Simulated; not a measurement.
# Ta2C: a trial structure relaxed

The task: take a trial cell of Ta2C to zero force and stress.

Method: DFT PBE, scalar-relativistic, plane waves, PAW.

## Step 1: The system as given

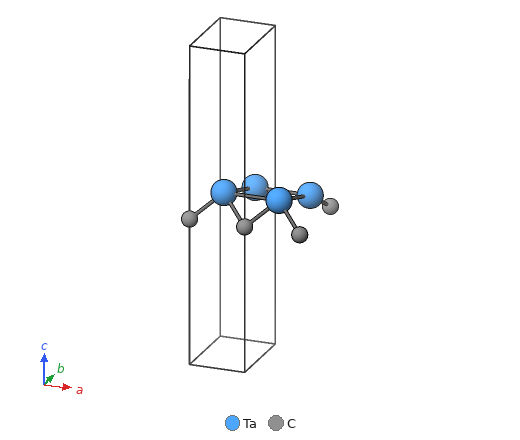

The starting structure, seen slightly off an axis (tantalum blue, carbon grey). 2×1×1 cells are drawn. Atoms on the faces are drawn again on the opposite ones.

Coordinates:

```
Ta C
1.0
     3.10590    0.00000    0.00000
    -1.55295    5.63044    0.00000
     0.00000    0.00000   16.00000
Ta C
2 1
Direct
  0.55929 0.11858 0.54322
  0.82676 0.65351 0.51802
  0.00008 0.00015 0.45678
```

The cell is invented: thin slice cut from a crystal along (101). Its size is a rough estimate.

Only a and b are periodic; c spans vacuum, so the box's volume, pressure and space group aren't properties of the sheet.

## Step 2: A first look at the guess

File input.yaml:

```yaml
crystal:
  lattice:
    - [3.105901, 0.0, 0.0]
    - [-1.55295, 5.630439, 0.0]
    - [0.0, 0.0, 16.0]
  atoms:
    - { symbol: Ta, position: [0.55928891, 0.11857783, 0.5432241] }
    - { symbol: Ta, position: [0.8267559, 0.6535118, 0.51801572] }
    - { symbol: C, position: [7.718e-05, 0.00015436, 0.4567759] }
  periodic: [true, true, false]
basis:
  ecutwfc: 420
kpoints:
  mp_grid: { grid: [6, 6, 1] }
hamiltonian:
  xc: pbe
scf:
  occupations: { method: gaussian, width: 0.1 }
  lower_state_search: "off"
output:
  forces: true
  stress: true
  eigenvalues: true
```

The run is started by

```sh
$ dft run input.yaml --threads 1 --pin off --max-ram 2560MiB --backend cpu --events-out ev --progress --plain --runs-dir out
```

Standard output, cut to the lines that bear on the results:

```text
[...]
SCF converged after 8 iterations
Free energy (F): -20108.520076 eV
[...]
E sigma→0 (E₀):  -20108.506602 eV
Entropy (-TS):   -0.026947 eV (-8.982 meV/atom)
Fermi energy:    -4.891788 eV
[...]
--- Forces (eV/Å), atoms counted from 1 ---
  atom   1  Ta    -0.00000008    -1.71669415    -3.14049977
  atom   2  Ta     0.00000011     2.46828885    -0.54105357
  atom   3  C     -0.00000003    -0.75173152     3.68148358
[...]
--- 2D stress c σ (N/m, compression-positive) ---
       -8.214220      -0.000000       0.000000
       -0.000000      -9.814163       0.000000
        0.000000       0.000000       0.000000
  P = ½ c Tr σ = -9.0142 N/m
--- Band table (eV; the first three rows and the last of 13) ---
  k-point 0: bands = ["-73.2940", "-73.0699", "-39.9620", "-39.8245", "-39.6738", "-39.4118", "-39.3235", "-39.2774", "-14.8985", "-8.9015", "-8.4597", "-7.1782", "-6.0659", "-5.8001", "-5.1833", "-4.7419", "-4.1105", "-2.8071", "-2.8019"]
[...]
```

Run time: 23 s. Hardware: 1 thread of Intel Xeon at 2.50GHz (Skylake/Cascade Lake), shared host; peak memory 0.53 GiB.

Read-out: largest force 3.76 eV/Å, gap on this mesh none (metal). A guess like this is first relaxed loosely on the coarse mesh.

## Step 3: Coarse relaxation

input.yaml, as its differences from that of step 2:

```diff
@@ -23 +23,6 @@
   eigenvalues: true
+relax:
+  adjacent_minimum: "off"
+  f_tol: 0.04
+  max_steps: 70
+  cell: { stress_2d_tol: 0.16 }
```

The run is started by

```sh
$ dft run input.yaml --threads 1 --pin off --max-ram 2560MiB --backend cpu --events-out ev --progress --plain --runs-dir out
```

Standard output:

```text
Warning: crystal.periodic: the lattice vector that does not repeat stood 0.000° off the slab's normal, 16.000 Å along it as the deck builds it. The run solves the slab on a vector along the normal, 26.566 Å long, with every atom where it was (on the deck's vector they left 14.62 Å outside them, and the widest stretch free of ions among them is 0.98 Å). A fractional position that the run reports is one of the run's cell, which starts as this one, and not of the deck's: it goes into a deck with that cell's vectors. The slab on that cell runs as it stands in a deck that lists each atom with its symbol and moment, types crystal.periodic and leaves out crystal.checkpoint, crystal.saddle_side, crystal.structure_sha256, crystal.space_group, crystal.setting, crystal.reduce_to_primitive, crystal.supercell, crystal.defects and each atom's wyckoff. Where those keys changed the vectors of the plane, lay the indices of each lattice_plane and lattice_line anew on these rows. Along the normal they count this vector already. An outside_sphere can name other atoms there (type this run's as sites). In the order of the run's atom list the slab is: crystal.lattice: [[3.105901, 0.0, 0.0], [-1.55295, 5.630439, 0.0], [0.0, -0.0, 26.5663424]]; position: [0.55928891, 0.11857783000000002, 0.32716530823603335]; position: [0.8267559, 0.6535118000000001, 0.3119831625749129]; position: [7.718000000000002e-5, 0.00015436000000000003, 0.27510051214276304];
Warning: RAYON_NUM_THREADS=1 ignored (pool sized by the plan → 1); use --threads N
crystal.periodic: the lattice vector that does not repeat stood 0.000° off the slab's normal, 16.000 Å along it as the deck builds it. The run solves the slab on a vector along the normal, 26.566 Å long, with every atom where it was (on the deck's vector they left 14.62 Å outside them, and the widest stretch free of ions among them is 0.98 Å). A fractional position that the run reports is one of the run's cell, which starts as this one, and not of the deck's: it goes into a deck with that cell's vectors. The slab on that cell runs as it stands in a deck that lists each atom with its symbol and moment, types crystal.periodic and leaves out crystal.checkpoint, crystal.saddle_side, crystal.structure_sha256, crystal.space_group, crystal.setting, crystal.reduce_to_primitive, crystal.supercell, crystal.defects and each atom's wyckoff. Where those keys changed the vectors of the plane, lay the indices of each lattice_plane and lattice_line anew on these rows. Along the normal they count this vector already. An outside_sphere can name other atoms there (type this run's as sites). In the order of the run's atom list the slab is: crystal.lattice: [[3.105901, 0.0, 0.0], [-1.55295, 5.630439, 0.0], [0.0, -0.0, 26.5663424]]; position: [0.55928891, 0.11857783000000002, 0.32716530823603335]; position: [0.8267559, 0.6535118000000001, 0.3119831625749129]; position: [7.718000000000002e-5, 0.00015436000000000003, 0.27510051214276304];
Engine: dft, x86_64-unknown-linux-gnu
Pseudopotentials: kind: paw
Pseudopotential: Ta, paw, valence charge 13, recommended cutoff 420 eV (normal), Ta.paw
Pseudopotential: C, paw, valence charge 4, recommended cutoff 420 eV (normal), C.paw
Functional definition: PBE
  parameter kappa = 0.804
  parameter beta = 0.06672455060314922
  exchange = pbe_x(kappa = kappa, mu = beta*pi^2/3)
  correlation = pbe_c(beta = beta)
Crystal: 3 atoms, lattice volume = 464.581 Å³
Basis set: ecut = 420 eV, 9051 PW (Γ), exchange–correlation on 48×80×360 points (8 copies of the dense FFT grid, shifted against one another)
Bands: 19, of which v1, the nominal top of the filled ones, is band 15 counted from 1 (14 counted from 0)
Symmetry: 2 space group operations
Space group: Cm (ITA 8), of the structure as read, at distance tolerance 7.7e-5 Å
k-points: 13 of 36 (time reversal used)
Non-local potential: Ta, projectors of the file, l = 0: 3, l = 1: 2, l = 2: 2, l = 3: 1
Non-local potential: C, projectors of the file, l = 0: 2, l = 1: 2, l = 2: 1
PAW form: soft (Blöchl's): semilocal exchange-correlation on the pseudo side does not see the compensation charge
PAW one-centre angular grid: Ta, 590 points (default); XC on 64 Gauss nodes
PAW one-centre angular grid: C, 110 points (default); XC on 64 Gauss nodes
Initial density: superposition of atomic densities (neutral atoms: chi_scale 0, normalization atom), corrected by the library's trained network
Initial wavefunctions: pseudopotential atomic-orbital guess
Functional: x = pbe(κ = 0.804, μ = 0.2195149727645171), c = pbe(β = 0.06672455060314922)
SCF iter   1: F=—  HF=-20108.534611 eV  |F-HF|=—  |Δ(HF+E_count)|=         —  Δρ=5.53e-3  dr2=2.49e-1  ethr=1.77e-3  ⟨swp⟩=11.5  Hψ=1831  notcnv=0
preconditioner: auto → LDOS  [metal: Δε(μ)=0.059 eV  Ē_g=3.922 eV  σ=0.100 eV  W_gap=0.32  n_scr=36 (ndim 8)  ℏωp=6.4 eV  f_vac=0.786  D(μ)=4.69/eV (n_scr^D=24)  β→1.0]
SCF iter   2: F=—  HF=-20108.518665 eV  |F-HF|=—  |Δ(HF+E_count)|=   1.59e-2  Δρ=1.67e-3  dr2=2.71e-2  ethr=8.29e-4  ⟨swp⟩=3.2  Hψ=493  notcnv=0
SCF iter   3: F=—  HF=-20108.521382 eV  |F-HF|=—  |Δ(HF+E_count)|=   2.72e-3  Δρ=8.70e-4  dr2=1.43e-2  ethr=9.04e-5  ⟨swp⟩=3.7  Hψ=560  notcnv=0
SCF iter   4: F=—  HF=-20108.519851 eV  |F-HF|=—  |Δ(HF+E_count)|=   1.53e-3  Δρ=2.14e-4  dr2=3.68e-4  ethr=4.77e-5  ⟨swp⟩=3.0  Hψ=451  notcnv=0
SCF iter   5: F=—  HF=-20108.520070 eV  |F-HF|=—  |Δ(HF+E_count)|=   2.19e-4  Δρ=6.49e-5  dr2=3.82e-5  ethr=1.23e-6  ⟨swp⟩=3.6  Hψ=552  notcnv=0
SCF iter   6: F=—  HF=-20108.520071 eV  |F-HF|=—  |Δ(HF+E_count)|=   1.33e-6  Δρ=2.30e-5  dr2=5.19e-6  ethr=1.27e-7  ⟨swp⟩=4.0  Hψ=576  notcnv=0
SCF iter   7: F=—  HF=-20108.520075 eV  |F-HF|=—  |Δ(HF+E_count)|=   3.71e-6  Δρ=8.36e-6  dr2=6.53e-7  ethr=1.73e-8  ⟨swp⟩=3.2  Hψ=471  notcnv=0
SCF iter   8: F=-20108.520076 eV  HF=-20108.520076 eV  |F-HF|=4.95e-8  |Δ(HF+E_count)|=   6.22e-7  Δρ=2.52e-6  dr2=6.04e-8  ethr=3.33e-10  ⟨swp⟩=12.3  Hψ=1573  notcnv=0
SCF 1 converged in 8 iterations: F = -20108.520076 eV  dr2 = 6.04e-8
relax step   1: F+E_penalty+E_count = -20108.52007557 eV  Δ(F+E_penalty+E_count) = +0.000e0 eV  max|allowed force component| = 3.682e0 eV/Å  Δτ_max = 0.0000 Å  P = -9.014 N/m  Ω = 464.581 Å³  fix = [c, alpha, beta]  reactions: c +0.000 N/m; alpha +0.000 N/m/rad  (8 SCF iters, dr2 threshold 1.00e-7 eV, accepted)
[... from here on, the SCF cycles and remarks between the steps are left out, and one step in 2 is shown ...]
relax step   2: F+E_penalty+E_count = -20109.35560980 eV  Δ(F+E_penalty+E_count) = -8.355e-1 eV  max|allowed force component| = 1.620e0 eV/Å  Δτ_max = 0.1975 Å  P = +0.075 N/m  Ω = 442.646 Å³  energy of the carried Pulay correction = +2.063e-3 eV  fix = [c, alpha, beta]  reactions: c +0.000 N/m; alpha +0.000 N/m/rad  (10 SCF iters, dr2 threshold 3.00e-7 eV, accepted)
relax step   4: F+E_penalty+E_count = -20109.69433923 eV  Δ(F+E_penalty+E_count) = -8.298e-2 eV  max|allowed force component| = 5.211e-1 eV/Å  Δτ_max = 0.1127 Å  P = -0.787 N/m  Ω = 416.446 Å³  energy of the carried Pulay correction = +4.663e-3 eV  fix = [c, alpha, beta]  reactions: c -0.000 N/m; alpha -0.000 N/m/rad  (9 SCF iters, dr2 threshold 3.00e-7 eV, accepted)
relax step   6: F+E_penalty+E_count = -20109.87457572 eV  Δ(F+E_penalty+E_count) = -7.574e-2 eV  max|allowed force component| = 4.205e-1 eV/Å  Δτ_max = 0.1270 Å  P = -0.316 N/m  Ω = 396.696 Å³  energy of the carried Pulay correction = +6.728e-3 eV  fix = [c, alpha, beta]  reactions: c +0.000 N/m; alpha -0.000 N/m/rad  (9 SCF iters, dr2 threshold 3.00e-7 eV, accepted)
relax step   8: F+E_penalty+E_count = -20109.90342904 eV  Δ(F+E_penalty+E_count) = -2.885e-2 eV  max|allowed force component| = 1.459e-1 eV/Å  Δτ_max = 0.0321 Å  P = +0.008 N/m  Ω = 396.185 Å³  energy of the carried Pulay correction = +6.783e-3 eV  fix = [c, alpha, beta]  reactions: c +0.000 N/m; alpha -0.000 N/m/rad  (11 SCF iters, accepted)
relax step  10: F+E_penalty+E_count = -20109.91411682 eV  Δ(F+E_penalty+E_count) = -4.332e-3 eV  max|allowed force component| = 1.222e-1 eV/Å  Δτ_max = 0.0318 Å  P = -0.025 N/m  Ω = 393.882 Å³  energy of the carried Pulay correction = +7.030e-3 eV  fix = [c, alpha, beta]  reactions: c -0.000 N/m; alpha +0.000 N/m/rad  (7 SCF iters, dr2 threshold 3.00e-7 eV, accepted)
relax step  12: F+E_penalty+E_count = -20109.92914710 eV  Δ(F+E_penalty+E_count) = -8.844e-3 eV  max|allowed force component| = 2.089e-1 eV/Å  Δτ_max = 0.0662 Å  P = -0.436 N/m  Ω = 390.537 Å³  energy of the carried Pulay correction = +7.391e-3 eV  fix = [c, alpha, beta]  reactions: c -0.000 N/m; alpha -0.000 N/m/rad  (8 SCF iters, dr2 threshold 3.00e-7 eV, accepted)
relax step  14: F+E_penalty+E_count = -20110.26695363 eV  Δ(F+E_penalty+E_count) = -2.354e-1 eV  max|allowed force component| = 1.681e0 eV/Å  Δτ_max = 0.1952 Å  P = -5.536 N/m  Ω = 366.496 Å³  energy of the carried Pulay correction = +1.008e-2 eV  fix = [c, alpha, beta]  reactions: c -0.000 N/m; alpha -0.000 N/m/rad  (8 SCF iters, dr2 threshold 3.00e-7 eV, accepted)
relax step  16: F+E_penalty+E_count = -20111.41977434 eV  Δ(F+E_penalty+E_count) = -5.603e-1 eV  max|allowed force component| = 7.428e-1 eV/Å  Δτ_max = 0.1162 Å  P = -5.861 N/m  Ω = 317.798 Å³  energy of the carried Pulay correction = +1.602e-2 eV  fix = [c, alpha, beta]  reactions: c -0.000 N/m; alpha -0.000 N/m/rad  (9 SCF iters, dr2 threshold 3.00e-7 eV, accepted)
relax step  18: F+E_penalty+E_count = -20112.15840408 eV  Δ(F+E_penalty+E_count) = -2.154e-1 eV  max|allowed force component| = 2.210e0 eV/Å  Δτ_max = 0.1730 Å  P = +4.049 N/m  Ω = 270.080 Å³  energy of the carried Pulay correction = +2.260e-2 eV  fix = [c, alpha, beta]  reactions: c +0.000 N/m; alpha +0.000 N/m/rad  (11 SCF iters, dr2 threshold 3.00e-7 eV, accepted)
relax step  20: F+E_penalty+E_count = -20112.27984332 eV  Δ(F+E_penalty+E_count) = -1.214e-1 eV  max|allowed force component| = 3.083e-1 eV/Å  Δτ_max = 0.0957 Å  P = +1.762 N/m  Ω = 272.641 Å³  energy of the carried Pulay correction = +2.223e-2 eV  fix = [c, alpha, beta]  reactions: c +0.000 N/m; alpha +0.000 N/m/rad  (13 SCF iters, accepted)
relax step  22: F+E_penalty+E_count = -20112.37465976 eV  Δ(F+E_penalty+E_count) = -4.384e-2 eV  max|allowed force component| = 3.808e-1 eV/Å  Δτ_max = 0.0902 Å  P = +0.170 N/m  Ω = 284.310 Å³  energy of the carried Pulay correction = +2.055e-2 eV  fix = [c, alpha, beta]  reactions: c +0.000 N/m; alpha -0.000 N/m/rad  (8 SCF iters, dr2 threshold 3.00e-7 eV, accepted)
relax step  24: F+E_penalty+E_count = -20112.43890982 eV  Δ(F+E_penalty+E_count) = -7.286e-3 eV  max|allowed force component| = 4.831e-1 eV/Å  Δτ_max = 0.0709 Å  P = +0.598 N/m  Ω = 286.401 Å³  energy of the carried Pulay correction = +2.026e-2 eV  fix = [c, alpha, beta]  reactions: c +0.000 N/m; alpha +0.000 N/m/rad  (9 SCF iters, dr2 threshold 3.00e-7 eV, accepted)
relax step  26: F+E_penalty+E_count = -20112.45804614 eV  Δ(F+E_penalty+E_count) = -3.144e-3 eV  max|allowed force component| = 2.621e-2 eV/Å  Δτ_max = 0.0201 Å  P = +0.098 N/m  Ω = 290.325 Å³  energy of the carried Pulay correction = +1.971e-2 eV  fix = [c, alpha, beta]  reactions: c +0.000 N/m; alpha +0.000 N/m/rad  (6 SCF iters, dr2 threshold 3.00e-7 eV, accepted)
relax step  28: F+E_penalty+E_count = -20112.46443218 eV  Δ(F+E_penalty+E_count) = -6.294e-3 eV  max|allowed force component| = 5.708e-3 eV/Å  Δτ_max = 0.0000 Å  P = +0.071 N/m  Ω = 290.515 Å³  fix = [c, alpha, beta]  reactions: c +0.000 N/m; alpha -0.000 N/m/rad  stress off target by 2.12e-1 N/m on what of the cell is left free  SCF on the basis re-selected at this cell (its energy is not comparable with the rows above)  (8 SCF iters)
relax step  30: F+E_penalty+E_count = -20112.46467967 eV  Δ(F+E_penalty+E_count) = -4.327e-5 eV  max|allowed force component| = 3.490e-2 eV/Å  Δτ_max = 0.0000 Å  P = +0.025 N/m  Ω = 290.820 Å³  fix = [c, alpha, beta]  reactions: c +0.000 N/m; alpha +0.000 N/m/rad  stress off target by 2.92e-2 N/m on what of the cell is left free  SCF on the basis re-selected at this cell (its energy is not comparable with the rows above)  (6 SCF iters)
[... 1 line left out ...]
SCF converged after 6 iterations
Free energy (F): -20112.464680 eV
Harris-Foulkes:  -20112.464680 eV  (|F-HF|=8.26e-9)
Internal energy: -20112.460297 eV  (E = F + TS)
E sigma→0 (E₀):  -20112.462488 eV
Entropy (-TS):   -0.004383 eV (-1.461 meV/atom)
Fermi energy:    -3.665371 eV
--- Per-component energies (eV) ---
  E_band       = -840.102962
  E_kinetic    = 817.379095
  E_local      = -42088.581078  (includes V_loc(G=0)·N_el)
  E_nonlocal   = 58.980722
  E_hartree    = 20534.144305
  E_xc         = -482.034545
  E_vxc        = -463.551591  (∫ρ·V_xc dr)
  E_paw        = -16892.626562  (= ΣΔE_a)
  E_vpaw       = -232.618786  (= ΣTr[D̂ρ^β])
  E_aug_tail   = 0.000306  (compensation charges beyond the density's cutoff)
  E_ewald      = 17940.277461
  E_smearing   = -0.004383  (= −TS)
  E_closure    = 0.000000  (closes the sum)
  Σ components = -20112.464680   (vs F -20112.464680, Δ=0.00e0)
--- Forces (eV/Å), atoms counted from 1 ---
  atom   1  Ta     0.00000000     0.02122957    -0.03489653
  atom   2  Ta    -0.00000000    -0.00834329     0.03361458
  atom   3  C     -0.00000000    -0.01288561     0.00128031
  max |Σ_I F_I| component: 1.64e-6 eV/Å
--- 2D stress c σ (N/m, compression-positive) ---
        0.020893       0.000000       0.000000
        0.000000       0.029222      -0.000000
        0.000000      -0.000000       0.000000
  P = ½ c Tr σ = 0.0251 N/m
--- Band table (eV; the first three rows and the last of 13) ---
  k-point 0: bands = ["-71.5099", "-70.9077", "-38.4530", "-37.9487", "-37.9463", "-37.4339", "-37.4330", "-37.3643", "-15.1983", "-8.2316", "-7.9733", "-7.9691", "-6.6203", "-4.3517", "-4.3408", "-3.6556", "-1.7532 (-1.7532°)", "-1.7371", "-1.1897"]
  k-point 1: bands = ["-71.5066", "-70.9083", "-38.4686", "-38.0165", "-37.9744", "-37.4527", "-37.4274", "-37.3301", "-14.8460", "-8.4165", "-7.5915", "-7.5296", "-6.6839", "-4.2198", "-4.1826", "-3.4005", "-2.1157 (-2.1157°)", "-1.7921", "-1.3353"]
  k-point 2: bands = ["-71.4998", "-70.9097", "-38.5106", "-38.1281", "-38.0232", "-37.4813", "-37.4188", "-37.2865", "-14.1423", "-8.4626", "-7.2542", "-6.4209", "-6.1032", "-4.2080", "-4.0568", "-3.4437", "-1.8628", "-1.3192", "-1.1863"]
  k-point 12: bands = ["-71.4965", "-70.9105", "-38.5310", "-38.1562", "-38.0746", "-37.4757", "-37.4303", "-37.2681", "-13.7686", "-8.1009", "-7.1446", "-5.9242", "-5.5493", "-4.7412", "-4.3198", "-2.8631", "-2.0699", "-1.5269", "-0.7459"]
  ° read free of the cell's end (the report's vacuum.weakly_bound_levels)
--- Relaxed structure (28 steps of the walk, 26 accepted, 2 SCFs on fresh bases) ---
  F+E_penalty+E_count = -20112.46467967 eV   max|allowed force component| = 3.490e-2 eV/Å   (the final SCF, on the basis selected at the relaxed cell)
  cell:  # Å, volume = 290.8204 Å³
    - [3.557742187804072, -1.579691292809093e-7, -2.0331102423185026e-104]
    - [-1.7788709572813863, 3.076937011951612, 1.4395206262486751e-103]
    - [-1.7390217566178389e-103, 6.31250656331079e-103, 26.5663424]
  atoms:
    - { symbol: Ta, position: [0.5729003131739784, 0.14580062634795682, 0.2872583117170246] }
    - { symbol: Ta, position: [0.9066687908397957, 0.8133375816795907, 0.3532328428527312] }
    - { symbol: C, position: [-0.09344710901377386, -0.1868942180275477, 0.2737578283839536] }
```

It took 15 min on 1 thread of Intel Xeon at 2.50GHz (Skylake/Cascade Lake), shared host; peak memory 0.58 GiB.

The steps of the relaxation:

| step | energy from step 1 (eV/cell) | largest force component (eV/Å) | area (Å²) |
| --- | --- | --- | --- |
| 1 | 0.0000 | 3.6815 | 17.488 |
| 2 | -0.8355 | 1.6196 | 16.662 |
| 3 | -1.0913 | 1.0817 | 15.634 |
| 4 | -1.1743 | 0.5211 | 15.676 |
| 5 | -1.2788 | 0.4458 | 15.500 |
| 6 | -1.3545 | 0.4205 | 14.932 |
| 7 | -1.3523 | 0.9003 | 14.644 |
| 8 | -1.3834 | 0.1459 | 14.913 |
| 9 | -1.3897 | 0.0792 | 14.833 |
| 10 | -1.3940 | 0.1222 | 14.826 |
| 11 | -1.4002 | 0.2138 | 14.769 |
| 12 | -1.4091 | 0.2089 | 14.700 |
| 13 | -1.5114 | 0.8720 | 14.363 |
| 14 | -1.7469 | 1.6814 | 13.795 |
| 15 | -2.3394 | 0.5837 | 12.890 |
| 16 | -2.8997 | 0.7428 | 11.962 |
| 17 | -3.4229 | 0.8395 | 11.058 |
| 18 | -3.6383 | 2.2098 | 10.166 |
| 19 | -3.4626 | 1.5345 | 10.318 |
| 20 | -3.7598 | 0.3083 | 10.263 |
| 21 | -3.8107 | 0.1931 | 10.384 |
| 22 | -3.8546 | 0.3808 | 10.702 |
| 23 | -3.9115 | 0.7163 | 11.056 |
| 24 | -3.9188 | 0.4831 | 10.781 |
| 25 | -3.9348 | 0.1549 | 10.974 |
| 26 | -3.9380 | 0.0262 | 10.928 |
| 27 | -3.9381 | 0.0068 | 10.935 |
| 28 | -3.9444 | 0.0057 | 10.935 |
| 29 | -3.9446 | 0.0348 | 10.947 |
| 30 | -3.9446 | 0.0349 | 10.947 |

Step 1 is the start. The plane-wave basis is chosen anew at steps 28, 30, where the geometry repeats and the energy can jump. Not accepted: steps 7, 19. The program itself set the box along c to 26.6 Å, to cut off the images.

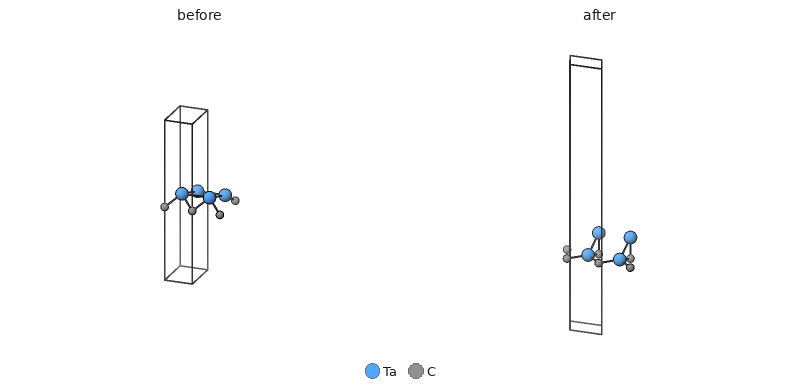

The sheet before (left) and after (right) the relaxation, at one scale.

|  | before | after |
| --- | --- | --- |
| a (Å) | 3.106 | 3.558 |
| b (Å) | 5.841 | 3.554 |
| γ (°) | 105.4 | 120.0 |
| area (Å²/atom) | 5.83 | 3.65 |
| thickness between outermost nuclei (Å) | 1.38 | 2.11 |
| shortest distance (Å) | 2.184 | 2.083 |
| layer group | cm11 (No. 13) | p3m1 (No. 69) |

(Continued in part 2 of 2.)
